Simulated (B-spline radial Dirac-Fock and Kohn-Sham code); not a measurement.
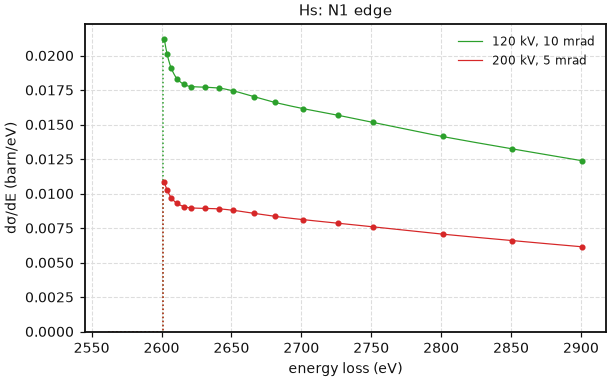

Figure. Energy-differential cross section of an inner-shell edge in electron energy loss, for the beam voltage and collection angle in the key. System: neutral Hs, N1 (4s) edge at 2601.0 eV (a computed orbital energy). Method: the first Born approximation on oscillator strengths in a Dirac–Hartree–Slater potential with a Latter tail, continuum alone (no white lines or fine structure) (computed with a B-spline radial code).

Describe what the figure shows.

The spectrum shows a saw-tooth edge that is largest at threshold: 0.021 b/eV just above threshold, 0.021 b/eV at most and 0.012 b/eV 300 eV higher, for 120 kV, 10 mrad. Integrated over the first 100 eV that is 1.74 b. For 200 kV, 5 mrad the peak is 0.011 b/eV.
